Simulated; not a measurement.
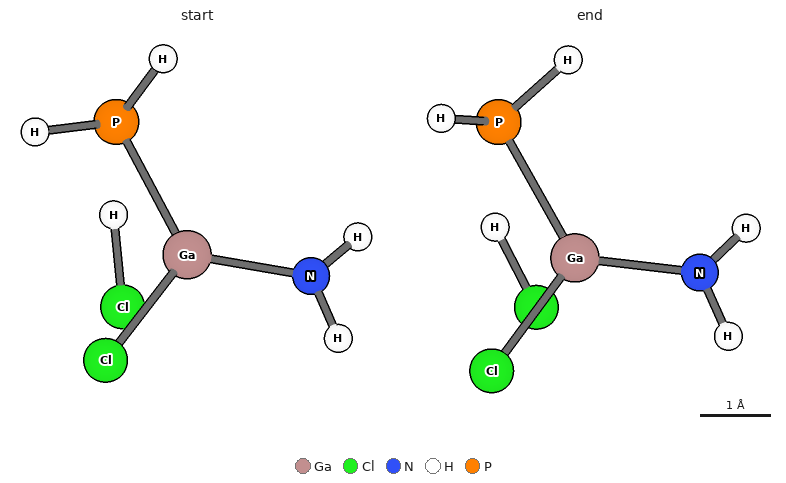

The structure of GaPNH5Cl2 before (left) and after (right) a relaxation, at one scale.

A ball-and-stick model, seen from a free direction.

The run was meant to prepare an end point of a later path (reaction) calculation, from a guessed geometry; whether the relaxed structure still is that end point isn't judged here.

These are results of RKS PBE0-D4/def2-SVP, not measurements. (no spin polarisation; force threshold 0.03 eV/Å; at most 50 steps)

Describe what moved and what it gained.

The atom that moves furthest after the best rigid fit is an H atom (0.47 Å). Largest moves by element: H 0.47 Å, Cl 0.39 Å, P 0.16 Å, Ga 0.16 Å, N 0.09 Å. Some distances before and after: Cl–Ga 3.438 → 3.064 Å, Cl–H 1.335 → 1.297 Å, Ga–P 2.297 → 2.317 Å, H–P 1.429 → 1.425 Å. Bond angles that change, for instance: Cl–Ga–P 120.2° → 117.9°. Among other motions, groups turn about Ga–P by about 30°. The energy falls by 1.18 kcal/mol in 12 accepted moves (13 points after the start). Largest force component: 1.1 eV/Å at the start, 0.012 eV/Å at the end. The line search rejected the trial step at point 12 of the run, counted from 0. The forces were under the threshold at step 11 (counted from 0), but the run went on from there.

Limits of the set-up: the start holds two separate molecules, 2.6 Å apart at their closest, whose relative position is a soft coordinate.

The PBE0-D4/def2-SVP relaxation behind this (10 atoms in its input) took 36 s (wall time) on 4 threads of Arm Neoverse V2, with a peak memory of 0.35 GiB. Command: `dft run input.yaml --threads 4 --pin off --max-ram 5120MiB --backend cpu --events-out ev --progress --plain --runs-dir out`. The host was shared, and the program was a development build.
